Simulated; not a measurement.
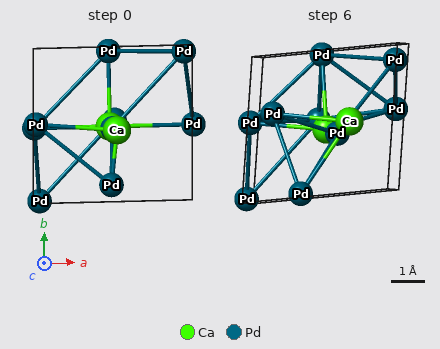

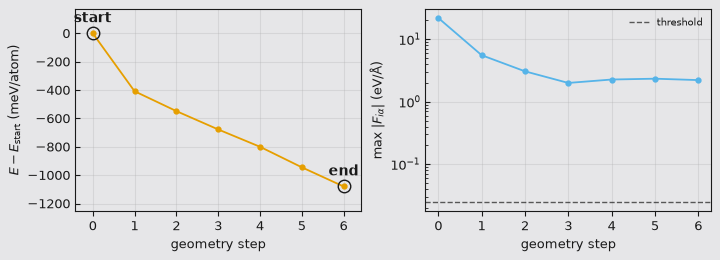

First and last geometry of a relaxation of solid CaPd4 (a generated structure, set up in P1) (coarse preliminary run), with the history of the run. The picture is a ball-and-stick view of the cell of the calculation, seen along the c axis.

Theory: DFT PBE, scalar-relativistic, plane waves, PAW. (plane-wave cutoff 420 eV; k-point mesh 4 × 4 × 2; occupations gaussian; smearing width 0.2 eV; no spin polarisation; cell and atoms relaxed; force threshold 0.025 eV/Å; at most 60 steps)

Question: Read the history and describe the run.

Answer: The run was cut off at its time limit before the relaxation converged, so the last structure is only a point on the way. The largest move relative to the cell is that of a Pd atom, 0.91 Å along [3 2 −1]. By element the largest moves are Pd 0.91 Å, Ca 0.89 Å. The volume changes by −13.5 %, with a 4.944 → 4.554 Å (−7.9 %), b 4.819 → 4.549 Å (−5.6 %), c 9.625 → 9.741 Å (+1.2 %), α 90.4° → 90.3°, β 91.1° → 95.5°, γ 88.6° → 80.6°. Some distances before and after: Ca–Pd 4.123 → 2.890 Å, Pd–Pd 3.772 → 2.587 Å, Ca–Pd 1.713 → 2.716 Å, Pd–Pd 3.433 → 2.615 Å. New near contacts form: Ca–Pd (3.12 → 2.59 Å), Pd–Pd (3.27 → 2.61 Å), Pd–Pd (3.31 → 2.68 Å), Pd–Pd (3.43 → 2.62 Å). Among the angles between lasting bonds that change: Ca–Pd–Pd 134.0° → 81.4°, Pd–Ca–Pd 94.7° → 145.7°, Pd–Ca–Pd 170.5° → 120.3°. The space group stays P1 (No. 1). After 6 geometry steps the energy has fallen by 1080 meV per atom. Largest force component: 22 eV/Å at the start, 2.2 eV/Å at the end. Pressure: 8.04 GPa at the start and 4.02 GPa at the end. Cost: 6.8 min on 1 thread of Arm Neoverse V1, on a shared host, peak memory 0.62 GiB.
